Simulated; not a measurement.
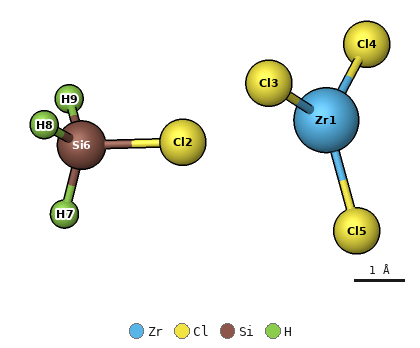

Figure 1. The input geometry (ball-and-stick view, seen at a tilt; atoms are numbered from 1 in the order of the input). Sticks mark near contacts. Bond lengths as drawn: Cl–Si 2.11 Å, Cl–Zr 2.34 to 2.35 Å and H–Si 1.50 Å.

## Molecular dynamics, with input and output: ZrSiH3Cl4 (part 1 of 3)

System: ZrSiH3Cl4, multiplicity 2.
Method: UKS PBE/def2-SVP.

It belongs to a series of runs on one base structure; here: dynamics from the highest image of the converged band. Figures and captions count atoms from 1; the log counts them from 0 in places.

## Input
```yaml
crystal:
  periodic: [false, false, false]
  atoms:
    - { symbol: Zr, position_ang: [0.004529, -0.000158, -0.408614] }
    - { symbol: Cl, position_ang: [-0.399115, 0.002601, 2.962094] }
    - { symbol: Cl, position_ang: [2.336158, -0.001112, -0.148874] }
    - { symbol: Cl, position_ang: [-1.139546, 2.024905, -0.69706] }
    - { symbol: Cl, position_ang: [-1.141485, -2.024467, -0.694702] }
    - { symbol: Si, position_ang: [0.017886, -1.8e-05, 5.032415] }
    - { symbol: H, position_ang: [-0.645261, -1.199654, 5.637771] }
    - { symbol: H, position_ang: [1.50367, -0.065595, 5.212644] }
    - { symbol: H, position_ang: [-0.534236, 1.2635, 5.618924] }
magnetization:
  spin_polarized: true
  initial_magnetization: 1
basis:
  gaussian: { orbitals: def2-SVP }
hamiltonian:
  xc: pbe
md:
  timestep: 0.5
  n_steps: 200
  ensemble: nve
  temperature: 100.0
  initial_velocities: maxwell_boltzmann
  seed: 6197
```

Machine: 4 threads of Arm Neoverse V2, 24 GiB of memory available, shared host.

Launched with:
```bash
dft run input.yaml --threads 4 --pin off --max-ram 5120MiB --backend cpu --events-out ev --progress --plain --runs-dir out
```

## Log
```
Engine: dft, aarch64-unknown-linux-gnu
Functional definition: PBE
  parameter kappa = 0.804
  parameter beta = 0.06672455060314922
  exchange = pbe_x(kappa = kappa, mu = beta*pi^2/3)
  correlation = pbe_c(beta = beta)
1428 factors; their error is unknown
mean field evaluation 1: about -59260.4963 eV, gradient 1.4e1 eV
mean field evaluation 2: about -59261.0901 eV, gradient 1.1e1 eV
mean field evaluation 4: about -59261.6174 eV, gradient 2.2e0 eV
mean field evaluation 8: about -59261.6479 eV, gradient 7.3e-2 eV
mean field evaluation 16: about -59261.5603 eV, gradient 2.1e-4 eV
mean field evaluation 32: about -59261.5045 eV, gradient 2.9e0 eV
mean field -59261.56025673 eV, -2177.8221705064 hartree, gradient 9.7e-6 eV, S^2 0.752922; 4 other end points of the search recorded, 0 dependent functions left out
the calculation of the forces begins
reference -59261.56033915 eV, -2177.8221735354 hartree; 49, 48 occupied and 87, 88 virtual orbitals, 1428 factors
md step     0: t =     0.00 fs  T =   100.0 K  F+E_penalty+E_count = -59261.56025673 eV  E_kin = 0.090482 eV  conserved = -59261.46977473 eV  (70 SCF iters)
these checks for a lower state are left out or cut short: starts, cluster_reference, orbital_swaps, neighbouring_geometries, increment
1428 factors; their error is unknown
mean field -59261.55847611 eV, -2177.8221050701 hartree, gradient 1.1e-5 eV, S^2 0.752924; 0 other end points of the search recorded, 0 dependent functions left out
the calculation of the forces begins
reference -59261.55855852 eV, -2177.8221080986 hartree; 49, 48 occupied and 87, 88 virtual orbitals, 1428 factors
md step     1: t =     0.50 fs  T =    98.0 K  F+E_penalty+E_count = -59261.55847611 eV  E_kin = 0.088706 eV  conserved = -59261.46977034 eV  (36 SCF iters)
[... from here on the SCF iterations and repeated set-up lines of each step are left out, up to the last step ...]
md step     2: t =     1.00 fs  T =    92.5 K  F+E_penalty+E_count = -59261.55338313 eV  E_kin = 0.083658 eV  conserved = -59261.46972554 eV  (30 SCF iters)
md step     3: t =     1.50 fs  T =    84.1 K  F+E_penalty+E_count = -59261.54574072 eV  E_kin = 0.076095 eV  conserved = -59261.46964554 eV  (29 SCF iters)
md step     4: t =     2.00 fs  T =    74.4 K  F+E_penalty+E_count = -59261.53686214 eV  E_kin = 0.067319 eV  conserved = -59261.46954267 eV  (29 SCF iters)
md step     5: t =     2.50 fs  T =    65.2 K  F+E_penalty+E_count = -59261.52839623 eV  E_kin = 0.058957 eV  conserved = -59261.46943884 eV  (29 SCF iters)
md step     6: t =     3.00 fs  T =    58.2 K  F+E_penalty+E_count = -59261.52198553 eV  E_kin = 0.052626 eV  conserved = -59261.46935944 eV  (28 SCF iters)
md step     7: t =     3.50 fs  T =    54.8 K  F+E_penalty+E_count = -59261.51888106 eV  E_kin = 0.049556 eV  conserved = -59261.46932465 eV  (28 SCF iters)
md step     8: t =     4.00 fs  T =    55.6 K  F+E_penalty+E_count = -59261.51962970 eV  E_kin = 0.050286 eV  conserved = -59261.46934353 eV  (27 SCF iters)
md step     9: t =     4.50 fs  T =    60.3 K  F+E_penalty+E_count = -59261.52393534 eV  E_kin = 0.054525 eV  conserved = -59261.46941049 eV  (28 SCF iters)
md step    10: t =     5.00 fs  T =    67.7 K  F+E_penalty+E_count = -59261.53074406 eV  E_kin = 0.061237 eV  conserved = -59261.46950740 eV  (29 SCF iters)
md step    11: t =     5.50 fs  T =    76.2 K  F+E_penalty+E_count = -59261.53852119 eV  E_kin = 0.068911 eV  conserved = -59261.46961007 eV  (29 SCF iters)
md step    12: t =     6.00 fs  T =    83.9 K  F+E_penalty+E_count = -59261.54562450 eV  E_kin = 0.075929 eV  conserved = -59261.46969593 eV  (28 SCF iters)
md step    13: t =     6.50 fs  T =    89.4 K  F+E_penalty+E_count = -59261.55065754 eV  E_kin = 0.080909 eV  conserved = -59261.46974889 eV  (28 SCF iters)
md step    14: t =     7.00 fs  T =    91.7 K  F+E_penalty+E_count = -59261.55271942 eV  E_kin = 0.082955 eV  conserved = -59261.46976396 eV  (28 SCF iters)
md step    15: t =     7.50 fs  T =    90.4 K  F+E_penalty+E_count = -59261.55150642 eV  E_kin = 0.081763 eV  conserved = -59261.46974365 eV  (28 SCF iters)
md step    16: t =     8.00 fs  T =    85.8 K  F+E_penalty+E_count = -59261.54728471 eV  E_kin = 0.077590 eV  conserved = -59261.46969481 eV  (28 SCF iters)
md step    17: t =     8.50 fs  T =    78.6 K  F+E_penalty+E_count = -59261.54077485 eV  E_kin = 0.071146 eV  conserved = -59261.46962872 eV  (28 SCF iters)
md step    18: t =     9.00 fs  T =    70.1 K  F+E_penalty+E_count = -59261.53298482 eV  E_kin = 0.063429 eV  conserved = -59261.46955602 eV  (29 SCF iters)
md step    19: t =     9.50 fs  T =    61.4 K  F+E_penalty+E_count = -59261.52503930 eV  E_kin = 0.055552 eV  conserved = -59261.46948697 eV  (29 SCF iters)
md step    20: t =    10.00 fs  T =    53.7 K  F+E_penalty+E_count = -59261.51802139 eV  E_kin = 0.048592 eV  conserved = -59261.46942917 eV  (29 SCF iters)
md step    21: t =    10.50 fs  T =    48.0 K  F+E_penalty+E_count = -59261.51284485 eV  E_kin = 0.043456 eV  conserved = -59261.46938848 eV  (28 SCF iters)
md step    22: t =    11.00 fs  T =    45.1 K  F+E_penalty+E_count = -59261.51015665 eV  E_kin = 0.040788 eV  conserved = -59261.46936859 eV  (28 SCF iters)
md step    23: t =    11.50 fs  T =    45.2 K  F+E_penalty+E_count = -59261.51027331 eV  E_kin = 0.040902 eV  conserved = -59261.46937145 eV  (28 SCF iters)
md step    24: t =    12.00 fs  T =    48.4 K  F+E_penalty+E_count = -59261.51314909 eV  E_kin = 0.043752 eV  conserved = -59261.46939698 eV  (28 SCF iters)
md step    25: t =    12.50 fs  T =    54.1 K  F+E_penalty+E_count = -59261.51837763 eV  E_kin = 0.048935 eV  conserved = -59261.46944301 eV  (28 SCF iters)
md step    26: t =    13.00 fs  T =    61.6 K  F+E_penalty+E_count = -59261.52522798 eV  E_kin = 0.055723 eV  conserved = -59261.46950546 eV  (29 SCF iters)
md step    27: t =    13.50 fs  T =    69.8 K  F+E_penalty+E_count = -59261.53271576 eV  E_kin = 0.063138 eV  conserved = -59261.46957797 eV  (29 SCF iters)
md step    28: t =    14.00 fs  T =    77.4 K  F+E_penalty+E_count = -59261.53971045 eV  E_kin = 0.070059 eV  conserved = -59261.46965129 eV  (29 SCF iters)
md step    29: t =    14.50 fs  T =    83.3 K  F+E_penalty+E_count = -59261.54507962 eV  E_kin = 0.075365 eV  conserved = -59261.46971500 eV  (29 SCF iters)
md step    30: t =    15.00 fs  T =    86.3 K  F+E_penalty+E_count = -59261.54785779 eV  E_kin = 0.078101 eV  conserved = -59261.46975707 eV  (30 SCF iters)
md step    31: t =    15.50 fs  T =    85.8 K  F+E_penalty+E_count = -59261.54742935 eV  E_kin = 0.077661 eV  conserved = -59261.46976797 eV  (30 SCF iters)
md step    32: t =    16.00 fs  T =    81.7 K  F+E_penalty+E_count = -59261.54368591 eV  E_kin = 0.073945 eV  conserved = -59261.46974047 eV  (31 SCF iters)
md step    33: t =    16.50 fs  T =    74.5 K  F+E_penalty+E_count = -59261.53712551 eV  E_kin = 0.067450 eV  conserved = -59261.46967519 eV  (30 SCF iters)
md step    34: t =    17.00 fs  T =    65.5 K  F+E_penalty+E_count = -59261.52883735 eV  E_kin = 0.059257 eV  conserved = -59261.46958059 eV  (29 SCF iters)
md step    35: t =    17.50 fs  T =    56.2 K  F+E_penalty+E_count = -59261.52034879 eV  E_kin = 0.050873 eV  conserved = -59261.46947573 eV  (28 SCF iters)
md step    36: t =    18.00 fs  T =    48.6 K  F+E_penalty+E_count = -59261.51332887 eV  E_kin = 0.043944 eV  conserved = -59261.46938488 eV  (29 SCF iters)
md step    37: t =    18.50 fs  T =    44.1 K  F+E_penalty+E_count = -59261.50921226 eV  E_kin = 0.039881 eV  conserved = -59261.46933115 eV  (27 SCF iters)
md step    38: t =    19.00 fs  T =    43.7 K  F+E_penalty+E_count = -59261.50884363 eV  E_kin = 0.039515 eV  conserved = -59261.46932897 eV  (28 SCF iters)
md step    39: t =    19.50 fs  T =    47.4 K  F+E_penalty+E_count = -59261.51225729 eV  E_kin = 0.042878 eV  conserved = -59261.46937885 eV  (28 SCF iters)
md step    40: t =    20.00 fs  T =    54.4 K  F+E_penalty+E_count = -59261.51866930 eV  E_kin = 0.049202 eV  conserved = -59261.46946726 eV  (29 SCF iters)
md step    41: t =    20.50 fs  T =    63.1 K  F+E_penalty+E_count = -59261.52668445 eV  E_kin = 0.057113 eV  conserved = -59261.46957148 eV  (29 SCF iters)
md step    42: t =    21.00 fs  T =    71.8 K  F+E_penalty+E_count = -59261.53464504 eV  E_kin = 0.064978 eV  conserved = -59261.46966722 eV  (29 SCF iters)
md step    43: t =    21.50 fs  T =    78.8 K  F+E_penalty+E_count = -59261.54100726 eV  E_kin = 0.071272 eV  conserved = -59261.46973500 eV  (29 SCF iters)
md step    44: t =    22.00 fs  T =    82.8 K  F+E_penalty+E_count = -59261.54464421 eV  E_kin = 0.074879 eV  conserved = -59261.46976568 eV  (29 SCF iters)
md step    45: t =    22.50 fs  T =    83.2 K  F+E_penalty+E_count = -59261.54500896 eV  E_kin = 0.075251 eV  conserved = -59261.46975798 eV  (29 SCF iters)
md step    46: t =    23.00 fs  T =    80.1 K  F+E_penalty+E_count = -59261.54216031 eV  E_kin = 0.072442 eV  conserved = -59261.46971858 eV  (29 SCF iters)
md step    47: t =    23.50 fs  T =    74.1 K  F+E_penalty+E_count = -59261.53667249 eV  E_kin = 0.067016 eV  conserved = -59261.46965660 eV  (69 SCF iters)
md step    48: t =    24.00 fs  T =    66.2 K  F+E_penalty+E_count = -59261.52948416 eV  E_kin = 0.059900 eV  conserved = -59261.46958386 eV  (29 SCF iters)
md step    49: t =    24.50 fs  T =    57.7 K  F+E_penalty+E_count = -59261.52171861 eV  E_kin = 0.052208 eV  conserved = -59261.46951081 eV  (29 SCF iters)
md step    50: t =    25.00 fs  T =    49.8 K  F+E_penalty+E_count = -59261.51451481 eV  E_kin = 0.045068 eV  conserved = -59261.46944688 eV  (29 SCF iters)
md step    51: t =    25.50 fs  T =    43.6 K  F+E_penalty+E_count = -59261.50888035 eV  E_kin = 0.039482 eV  conserved = -59261.46939876 eV  (28 SCF iters)
md step    52: t =    26.00 fs  T =    40.0 K  F+E_penalty+E_count = -59261.50557908 eV  E_kin = 0.036208 eV  conserved = -59261.46937093 eV  (28 SCF iters)
md step    53: t =    26.50 fs  T =    39.4 K  F+E_penalty+E_count = -59261.50505358 eV  E_kin = 0.035688 eV  conserved = -59261.46936601 eV  (28 SCF iters)
md step    54: t =    27.00 fs  T =    42.0 K  F+E_penalty+E_count = -59261.50738228 eV  E_kin = 0.037998 eV  conserved = -59261.46938442 eV  (29 SCF iters)
md step    55: t =    27.50 fs  T =    47.4 K  F+E_penalty+E_count = -59261.51227233 eV  E_kin = 0.042848 eV  conserved = -59261.46942445 eV  (28 SCF iters)
md step    56: t =    28.00 fs  T =    54.8 K  F+E_penalty+E_count = -59261.51908702 eV  E_kin = 0.049605 eV  conserved = -59261.46948225 eV  (29 SCF iters)
md step    57: t =    28.50 fs  T =    63.4 K  F+E_penalty+E_count = -59261.52690930 eV  E_kin = 0.057357 eV  conserved = -59261.46955237 eV  (29 SCF iters)
md step    58: t =    29.00 fs  T =    71.9 K  F+E_penalty+E_count = -59261.53463898 eV  E_kin = 0.065012 eV  conserved = -59261.46962672 eV  (29 SCF iters)
md step    59: t =    29.50 fs  T =    78.9 K  F+E_penalty+E_count = -59261.54112530 eV  E_kin = 0.071431 eV  conserved = -59261.46969472 eV  (30 SCF iters)
md step    60: t =    30.00 fs  T =    83.5 K  F+E_penalty+E_count = -59261.54533020 eV  E_kin = 0.075585 eV  conserved = -59261.46974535 eV  (30 SCF iters)
md step    61: t =    30.50 fs  T =    84.8 K  F+E_penalty+E_count = -59261.54650497 eV  E_kin = 0.076738 eV  conserved = -59261.46976696 eV  (30 SCF iters)
md step    62: t =    31.00 fs  T =    82.5 K  F+E_penalty+E_count = -59261.54436263 eV  E_kin = 0.074610 eV  conserved = -59261.46975252 eV  (31 SCF iters)
md step    63: t =    31.50 fs  T =    76.8 K  F+E_penalty+E_count = -59261.53919713 eV  E_kin = 0.069498 eV  conserved = -59261.46969953 eV  (29 SCF iters)
md step    64: t =    32.00 fs  T =    68.9 K  F+E_penalty+E_count = -59261.53191152 eV  E_kin = 0.062299 eV  conserved = -59261.46961285 eV  (30 SCF iters)
md step    65: t =    32.50 fs  T =    60.1 K  F+E_penalty+E_count = -59261.52391553 eV  E_kin = 0.054407 eV  conserved = -59261.46950891 eV  (29 SCF iters)
md step    66: t =    33.00 fs  T =    52.5 K  F+E_penalty+E_count = -59261.51687152 eV  E_kin = 0.047461 eV  conserved = -59261.46941059 eV  (29 SCF iters)
md step    67: t =    33.50 fs  T =    47.5 K  F+E_penalty+E_count = -59261.51233634 eV  E_kin = 0.042994 eV  conserved = -59261.46934240 eV  (28 SCF iters)
md step    68: t =    34.00 fs  T =    46.5 K  F+E_penalty+E_count = -59261.51138362 eV  E_kin = 0.042061 eV  conserved = -59261.46932261 eV  (29 SCF iters)
md step    69: t =    34.50 fs  T =    49.7 K  F+E_penalty+E_count = -59261.51432415 eV  E_kin = 0.044967 eV  conserved = -59261.46935680 eV  (27 SCF iters)
md step    70: t =    35.00 fs  T =    56.6 K  F+E_penalty+E_count = -59261.52062050 eV  E_kin = 0.051185 eV  conserved = -59261.46943581 eV  (28 SCF iters)
md step    71: t =    35.50 fs  T =    65.7 K  F+E_penalty+E_count = -59261.52902693 eV  E_kin = 0.059488 eV  conserved = -59261.46953907 eV  (28 SCF iters)
md step    72: t =    36.00 fs  T =    75.4 K  F+E_penalty+E_count = -59261.53790491 eV  E_kin = 0.068263 eV  conserved = -59261.46964169 eV  (29 SCF iters)
md step    73: t =    36.50 fs  T =    83.9 K  F+E_penalty+E_count = -59261.54560753 eV  E_kin = 0.075886 eV  conserved = -59261.46972148 eV  (28 SCF iters)
md step    74: t =    37.00 fs  T =    89.6 K  F+E_penalty+E_count = -59261.55082198 eV  E_kin = 0.081056 eV  conserved = -59261.46976593 eV  (28 SCF iters)
md step    75: t =    37.50 fs  T =    91.7 K  F+E_penalty+E_count = -59261.55278444 eV  E_kin = 0.083014 eV  conserved = -59261.46977078 eV  (28 SCF iters)
md step    76: t =    38.00 fs  T =    90.2 K  F+E_penalty+E_count = -59261.55135225 eV  E_kin = 0.081611 eV  conserved = -59261.46974088 eV  (28 SCF iters)
md step    77: t =    38.50 fs  T =    85.4 K  F+E_penalty+E_count = -59261.54694419 eV  E_kin = 0.077260 eV  conserved = -59261.46968446 eV  (28 SCF iters)
md step    78: t =    39.00 fs  T =    78.2 K  F+E_penalty+E_count = -59261.54040336 eV  E_kin = 0.070790 eV  conserved = -59261.46961355 eV  (28 SCF iters)
md step    79: t =    39.50 fs  T =    69.9 K  F+E_penalty+E_count = -59261.53281688 eV  E_kin = 0.063278 eV  conserved = -59261.46953916 eV  (29 SCF iters)
md step    80: t =    40.00 fs  T =    61.7 K  F+E_penalty+E_count = -59261.52533907 eV  E_kin = 0.055868 eV  conserved = -59261.46947145 eV  (28 SCF iters)
md step    81: t =    40.50 fs  T =    54.8 K  F+E_penalty+E_count = -59261.51903355 eV  E_kin = 0.049616 eV  conserved = -59261.46941768 eV  (28 SCF iters)
md step    82: t =    41.00 fs  T =    50.1 K  F+E_penalty+E_count = -59261.51475088 eV  E_kin = 0.045368 eV  conserved = -59261.46938311 eV  (28 SCF iters)
md step    83: t =    41.50 fs  T =    48.3 K  F+E_penalty+E_count = -59261.51304145 eV  E_kin = 0.043671 eV  conserved = -59261.46937054 eV  (27 SCF iters)
md step    84: t =    42.00 fs  T =    49.4 K  F+E_penalty+E_count = -59261.51410583 eV  E_kin = 0.044725 eV  conserved = -59261.46938089 eV  (27 SCF iters)
md step    85: t =    42.50 fs  T =    53.5 K  F+E_penalty+E_count = -59261.51777951 eV  E_kin = 0.048366 eV  conserved = -59261.46941305 eV  (28 SCF iters)
md step    86: t =    43.00 fs  T =    59.8 K  F+E_penalty+E_count = -59261.52355150 eV  E_kin = 0.054087 eV  conserved = -59261.46946420 eV  (29 SCF iters)
md step    87: t =    43.50 fs  T =    67.5 K  F+E_penalty+E_count = -59261.53061439 eV  E_kin = 0.061085 eV  conserved = -59261.46952896 eV  (29 SCF iters)
md step    88: t =    44.00 fs  T =    75.5 K  F+E_penalty+E_count = -59261.53794906 eV  E_kin = 0.068348 eV  conserved = -59261.46960079 eV  (29 SCF iters)
md step    89: t =    44.50 fs  T =    82.6 K  F+E_penalty+E_count = -59261.54443844 eV  E_kin = 0.074768 eV  conserved = -59261.46967020 eV  (30 SCF iters)
md step    90: t =    45.00 fs  T =    87.6 K  F+E_penalty+E_count = -59261.54901486 eV  E_kin = 0.079288 eV  conserved = -59261.46972699 eV  (30 SCF iters)
md step    91: t =    45.50 fs  T =    89.6 K  F+E_penalty+E_count = -59261.55082620 eV  E_kin = 0.081066 eV  conserved = -59261.46975984 eV  (31 SCF iters)
md step    92: t =    46.00 fs  T =    88.0 K  F+E_penalty+E_count = -59261.54940853 eV  E_kin = 0.079649 eV  conserved = -59261.46975987 eV  (31 SCF iters)
md step    93: t =    46.50 fs  T =    83.0 K  F+E_penalty+E_count = -59261.54482752 eV  E_kin = 0.075105 eV  conserved = -59261.46972226 eV  (30 SCF iters)
md step    94: t =    47.00 fs  T =    75.3 K  F+E_penalty+E_count = -59261.53774748 eV  E_kin = 0.068099 eV  conserved = -59261.46964811 eV  (30 SCF iters)
md step    95: t =    47.50 fs  T =    66.1 K  F+E_penalty+E_count = -59261.52938858 eV  E_kin = 0.059839 eV  conserved = -59261.46954983 eV  (71 SCF iters)
md step    96: t =    48.00 fs  T =    57.3 K  F+E_penalty+E_count = -59261.52133433 eV  E_kin = 0.051887 eV  conserved = -59261.46944741 eV  (29 SCF iters)
md step    97: t =    48.50 fs  T =    50.7 K  F+E_penalty+E_count = -59261.51521511 eV  E_kin = 0.045850 eV  conserved = -59261.46936504 eV  (29 SCF iters)
md step    98: t =    49.00 fs  T =    47.5 K  F+E_penalty+E_count = -59261.51233068 eV  E_kin = 0.043006 eV  conserved = -59261.46932438 eV  (28 SCF iters)
md step    99: t =    49.50 fs  T =    48.6 K  F+E_penalty+E_count = -59261.51331983 eV  E_kin = 0.043983 eV  conserved = -59261.46933673 eV  (28 SCF iters)
md step   100: t =    50.00 fs  T =    53.7 K  F+E_penalty+E_count = -59261.51798828 eV  E_kin = 0.048589 eV  conserved = -59261.46939902 eV  (27 SCF iters)
md step   101: t =    50.50 fs  T =    61.7 K  F+E_penalty+E_count = -59261.52535565 eV  E_kin = 0.055861 eV  conserved = -59261.46949489 eV  (28 SCF iters)
md step   102: t =    51.00 fs  T =    71.1 K  F+E_penalty+E_count = -59261.53390559 eV  E_kin = 0.064305 eV  conserved = -59261.46960038 eV  (29 SCF iters)
md step   103: t =    51.50 fs  T =    79.9 K  F+E_penalty+E_count = -59261.54195300 eV  E_kin = 0.072261 eV  conserved = -59261.46969155 eV  (29 SCF iters)
md step   104: t =    52.00 fs  T =    86.5 K  F+E_penalty+E_count = -59261.54801417 eV  E_kin = 0.078262 eV  conserved = -59261.46975217 eV  (28 SCF iters)
md step   105: t =    52.50 fs  T =    89.9 K  F+E_penalty+E_count = -59261.55107808 eV  E_kin = 0.081304 eV  conserved = -59261.46977375 eV  (28 SCF iters)
md step   106: t =    53.00 fs  T =    89.5 K  F+E_penalty+E_count = -59261.55074032 eV  E_kin = 0.080983 eV  conserved = -59261.46975747 eV  (28 SCF iters)
md step   107: t =    53.50 fs  T =    85.6 K  F+E_penalty+E_count = -59261.54719549 eV  E_kin = 0.077484 eV  conserved = -59261.46971140 eV  (28 SCF iters)
```
